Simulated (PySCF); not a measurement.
**C₄H₁₀GeSi: a tour of settings**

Which settings matter for C₄H₁₀GeSi (`CC#C[SiH2][CH2][GeH3]`), and how do bad ones show?

Computed with PySCF 2.14.0, with density-fitted response routines of our own, on a single molecule, in the gas phase or a continuum. Atoms are numbered from 0 throughout.

## 1. The molecule as given

16 atoms, charge 0, multiplicity 1; geometry from: GFN2-xTB.

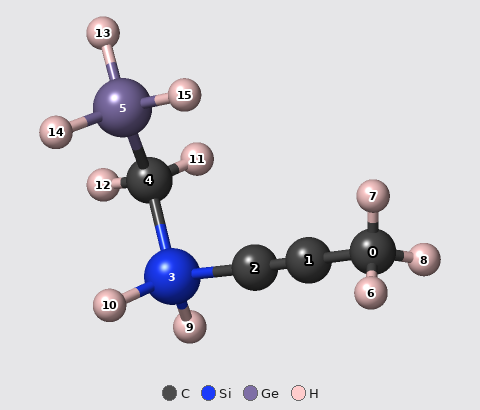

The starting geometry (carbon dark grey, silicon blue, germanium purple, hydrogen pink), atoms numbered.

## 2. Ultraviolet spectrum: PBE0/6-311G** in methanol

The job: settings as JSON, then the geometry in Å.

```
{"job": {"kind": "uv", "xc": "PBE0", "basis": "6-311G**", "solvent": "methanol", "nstates": 6, "ntriplets": 2, "tda": false, "scf": {"damp": 0.1}}, "charge": 0, "multiplicity": 1}
C      3.134072     1.233526    -0.077679
C      2.043021     0.285377    -0.093512
C      1.134340    -0.506860    -0.102310
Si    -0.280691    -1.689050    -0.106993
C     -1.879142    -0.698261    -0.414019
Ge    -2.267579     0.608011     0.994875
H      3.924061     0.879257     0.584551
H      2.779485     2.200751     0.278742
H      3.540401     1.353148    -1.082071
H     -0.105687    -2.658783    -1.199696
H     -0.345395    -2.375522     1.190750
H     -1.804065    -0.173528    -1.366612
H     -2.722497    -1.384314    -0.499301
H     -3.550330     1.345327     0.732480
H     -2.417198    -0.046882     2.333086
H     -1.190394     1.636747     1.124874
```

Level: TDDFT PBE0/6-311G**, vertical, IEF-PCM methanol (non-equilibrium linear response), core orbitals frozen in the response.

Started as:

```console
$ OMP_NUM_THREADS=1 python probes_run.py task.json out
```

One launch serves the whole session: the jobs run in the order shown.

The program printed:

```text
damping 0.10 in the first 6 cycles
final grid: 123520 points
cycle   1  E = -2524.2136555859  dE = -1.537e+00  |g| = 1.601e+00  |ddm| = 3.147e+00
cycle   2  E = -2524.2199567231  dE = -6.301e-03  |g| = 9.600e-01  |ddm| = 8.651e-01
cycle   3  E = -2524.1937853083  dE =  2.617e-02  |g| = 1.079e+00  |ddm| = 8.471e-01
cycle   4  E = -2524.1302068944  dE =  6.358e-02  |g| = 1.192e+00  |ddm| = 9.913e-01
cycle   5  E = -2523.9548650450  dE =  1.753e-01  |g| = 1.524e+00  |ddm| = 1.281e+00
cycle   6  E = -2523.2391627387  dE =  7.157e-01  |g| = 2.315e+00  |ddm| = 2.062e+00
cycle   7  E = -2521.7860723622  dE =  1.453e+00  |g| = 3.496e+00  |ddm| = 3.662e+00
cycle   8  E = -2524.3006092173  dE = -2.515e+00  |g| = 2.170e-01  |ddm| = 2.729e+00
cycle   9  E = -2524.3055268173  dE = -4.918e-03  |g| = 1.378e-01  |ddm| = 2.589e-01
cycle  10  E = -2524.3102178801  dE = -4.691e-03  |g| = 3.076e-02  |ddm| = 1.224e-01
cycle  11  E = -2524.3103554628  dE = -1.376e-04  |g| = 1.428e-02  |ddm| = 2.321e-02
cycle  12  E = -2524.3104013881  dE = -4.593e-05  |g| = 1.412e-03  |ddm| = 8.928e-03
cycle  13  E = -2524.3104016861  dE = -2.980e-07  |g| = 7.769e-04  |ddm| = 1.652e-03
cycle  14  E = -2524.3104018237  dE = -1.376e-07  |g| = 1.749e-04  |ddm| = 6.434e-04
cycle  15  E = -2524.3104018308  dE = -7.123e-09  |g| = 4.369e-05  |ddm| = 1.629e-04
cycle  16  E = -2524.3104018312  dE = -3.556e-10  |g| = 1.069e-05  |ddm| = 4.293e-05
converged SCF energy = -2524.3104018312

Static polarisability (au): isotropic 126.914, principal 103.120 121.521 156.102

Singlet excitations
state   eV       nm        f      main configurations
  1   6.0904    203.6   0.00007   H-1->L 0.62, H->L+1 0.24
  2   6.3045    196.7   0.01534   H->L 0.54, H-1->L+1 0.39
  3   6.3265    196.0   0.00377   H->L+1 0.66, H-1->L 0.27
  4   7.3739    168.1   0.38020   H-2->L 0.34, H->L 0.27, H-1->L+1 0.19
  5   7.6054    163.0   0.03438   H->L+2 0.50, H-1->L+2 0.29, H->L+3 0.09
  6   7.6271    162.6   0.01745   H-1->L+2 0.44, H->L+2 0.23, H-2->L 0.20

Triplet excitations (Tamm-Dancoff, eV): 5.0524 5.4988
```

Run time: 58 s. Hardware: 1 thread of Intel Xeon Platinum 8259CL at 2.50GHz, shared host; peak memory 0.92 GiB.

Frontier orbitals and where they lie:

| orbital | eV | atoms |
| --- | --- | --- |
| HOMO−3 | -9.06 | Ge5 31 %, C4 20 %, H13 12 % |
| HOMO−2 | -8.58 | C4 32 %, Ge5 23 %, Si3 12 % |
| HOMO−1 | -7.72 | C2 43 %, C1 35 %, H10 4 % |
| HOMO | -7.66 | C2 38 %, C1 33 %, C4 9 % |
| LUMO | 0.17 | Si3 30 %, C1 21 %, C2 14 % |
| LUMO+1 | 0.44 | C1 29 %, C2 22 %, Si3 17 % |
| LUMO+2 | 1.13 | Si3 35 %, Ge5 20 %, C2 8 % |

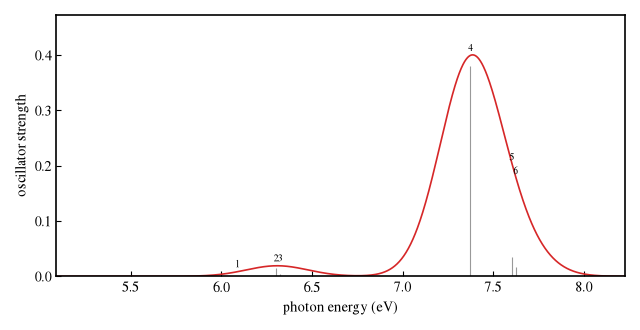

Absorption spectrum from the 6 singlet states computed; above the last one it falls off for lack of states. Lines are broadened to a width of 0.40 eV (Gaussian).

Ground-state properties from the same run:

| property | computed |
| --- | --- |
| dipole moment (D) | 1.51 |
| polarisability (Å³) | 18.81 |
| HOMO–LUMO gap (eV) | 7.83 |
| −ε(HOMO) (eV) | 7.66 |

## 3. NMR shieldings: wB97X-D/6-31G-J

The job, as its differences from that of step 2:

```diff
@@ -1,2 +1,2 @@
-{"job": {"kind": "uv", "xc": "PBE0", "basis": "6-311G**", "solvent": "methanol", "nstates": 6, "ntriplets": 2, "tda": false, "scf": {"damp": 0.1}}, "charge": 0, "multiplicity": 1}
+{"job": {"kind": "nmr", "xc": "wB97X-D", "basis": "6-31G-J", "pop": true, "scf": {"diis": false, "max_cycle": 54}}, "charge": 0, "multiplicity": 1}
 C      3.134072     1.233526    -0.077679
```

With the program's defaults for keys left out, this is: wB97X-D/6-31G-J.

The program printed:

```text
KeyError: 'Element si (Z=14) not found in basis 6-31G-J version 0'
```

Wall time 0.01 s (1 thread of Intel Xeon Platinum 8259CL at 2.50GHz, shared host).

Diagnosis: The basis 6-31G-J has no functions for an element of the molecule, so the input was refused before any integral. The remedy is to choose a basis that covers all elements.

## 4. NMR shieldings: PBE0/ANO-RCC-VDZP in acetone

The job, as its differences from that of step 3:

```diff
@@ -1,2 +1,2 @@
-{"job": {"kind": "nmr", "xc": "wB97X-D", "basis": "6-31G-J", "pop": true, "scf": {"diis": false, "max_cycle": 54}}, "charge": 0, "multiplicity": 1}
+{"job": {"kind": "nmr", "xc": "PBE0", "basis": "ANO-RCC-VDZP", "solvent": "acetone", "pop": true, "grid": 1, "scf": {"guess": "huckel"}}, "charge": 0, "multiplicity": 1}
 C      3.134072     1.233526    -0.077679
```

With the program's defaults for keys left out, this is: GIAO PBE0/ANO-RCC-VDZP NMR shielding, non-relativistic, IEF-PCM acetone.

ANO-RCC is contracted for a relativistic Hamiltonian, so without one its core functions misfit and properties at heavier nuclei are off.

The program printed:

```text
final grid: 59272 points
cycle   1  E = -2509.8694862138  dE = -1.128e+00  |g| = 2.120e+00  |ddm| = 5.289e+00
cycle   2  E = -2509.4116903388  dE =  4.578e-01  |g| = 2.290e+00  |ddm| = 4.844e+00
cycle   3  E = -2510.9628557307  dE = -1.551e+00  |g| = 5.315e-01  |ddm| = 3.735e+00
cycle   4  E = -2511.0166871370  dE = -5.383e-02  |g| = 3.009e-01  |ddm| = 7.662e-01
cycle   5  E = -2511.0377518106  dE = -2.106e-02  |g| = 6.990e-02  |ddm| = 3.126e-01
cycle   6  E = -2511.0389487765  dE = -1.197e-03  |g| = 1.564e-02  |ddm| = 8.071e-02
cycle   7  E = -2511.0390143426  dE = -6.557e-05  |g| = 3.506e-03  |ddm| = 1.812e-02
cycle   8  E = -2511.0390165911  dE = -2.249e-06  |g| = 8.688e-04  |ddm| = 3.381e-03
cycle   9  E = -2511.0390166788  dE = -8.771e-08  |g| = 2.521e-04  |ddm| = 6.363e-04
cycle  10  E = -2511.0390166912  dE = -1.243e-08  |g| = 4.598e-05  |ddm| = 2.560e-04
cycle  11  E = -2511.0390166918  dE = -5.630e-10  |g| = 1.013e-05  |ddm| = 6.429e-05
converged SCF energy = -2511.0390166918

GIAO shielding tensors (ppm)
atom      isotropic    diamagn.    paramagn.     s11        s22        s33       span
  0 C      188.719     246.262     -57.544    181.017    181.327    203.812     22.796
  1 C       77.771     257.066    -179.294    -15.407    -12.849    261.570    276.976
  2 C      116.447     264.804    -148.358     35.171     43.635    270.534    235.362
  3 Si     465.302     891.552    -426.249    440.286    455.593    500.029     59.743
  4 C      200.316     244.968     -44.652    193.114    199.693    208.141     15.027
  5 Ge    2165.192    2825.197    -660.005   1955.030   2023.168   2517.377    562.347
  6 H       29.425      27.958       1.467     24.257     27.541     36.478     12.221
  7 H       29.442      31.102      -1.660     24.030     28.487     35.810     11.780
  8 H       29.458      28.799       0.658     24.296     27.598     36.479     12.183
  9 H       26.972      30.091      -3.119     23.013     25.205     32.700      9.687
 10 H       27.315      30.793      -3.478     24.207     25.492     32.244      8.037
 11 H       31.665      31.993      -0.327     26.589     28.593     39.815     13.226
 12 H       31.787      29.733       2.054     25.364     28.997     41.001     15.636
 13 H       28.165      29.228      -1.062     21.219     22.127     41.150     19.931
 14 H       28.553      30.028      -1.475     21.709     23.217     40.733     19.025
 15 H       28.409      31.258      -2.849     20.915     24.419     39.892     18.977
```

Run time: 57 s. Hardware: 1 thread of Intel Xeon Platinum 8259CL at 2.50GHz, shared host; peak memory 0.95 GiB.

No reference compound was run at this level, so shieldings alone are listed. Atoms listed in one row are averaged.

| atoms | environment | σ (ppm) |
| --- | --- | --- |
| C1 | alkyne carbon | 77.8 |
| C2 | alkyne carbon | 116.4 |
| C0 | propargylic methyl carbon | 188.7 |
| C4 | sp3 CH2 bonded to Ge and Si | 200.3 |
| H9, H10 | hydrogen on a silicon bonded to 2 C | 27.14 |
| H13, H14, H15 | hydrogen on a germanium bonded to C | 28.38 |
| H6, H7, H8 | hydrogen on a propargylic methyl carbon | 29.44 |
| H11, H12 | hydrogen on an sp3 CH2 bonded to Ge and Si | 31.73 |
| Si3 | silicon bonded to 2 C, 2 H | 465.3 |
| Ge5 | germanium bonded to C, 3 H | 2165 |

Charges from the same density, by scheme (e):

| atoms | Mulliken | IAO | Hirshfeld | ESP fit |
| --- | --- | --- | --- | --- |
| C0 | 0.20 | -0.45 | -0.12 | -0.60 |
| C1 | 0.08 | 0.01 | -0.02 | 0.25 |
| C2 | -0.24 | -0.41 | -0.19 | -0.49 |
| Si3 | 0.42 | 0.79 | 0.31 | 0.43 |
| C4 | -0.33 | -0.78 | -0.25 | -0.37 |
| Ge5 | 0.75 | 0.45 | 0.28 | 0.30 |

Mulliken charges:

C0 0.20; C1 0.08; C2 -0.24; Si3 0.42; C4 -0.33; Ge5 0.75; H6 -0.04; H7 -0.03; H8 -0.04; H9 -0.10; H10 -0.10; H11 -0.01; H12 -0.01; H13 -0.18; H14 -0.18; H15 -0.18

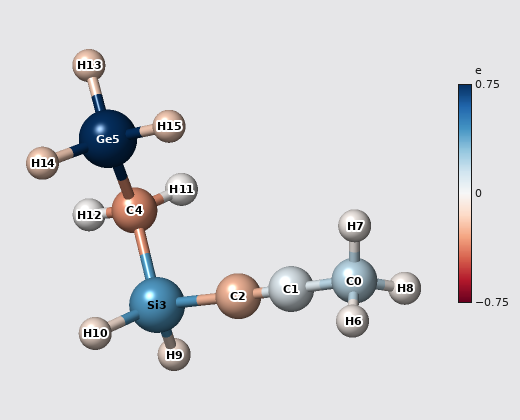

Mulliken charges, as colours on the atoms.

Mayer bond orders: C0–C1 1.02, C1–C2 2.57, C2–Si3 1.11, Si3–C4 1.00, C4–Ge5 0.88.

(Continued in part 2 of 2.)
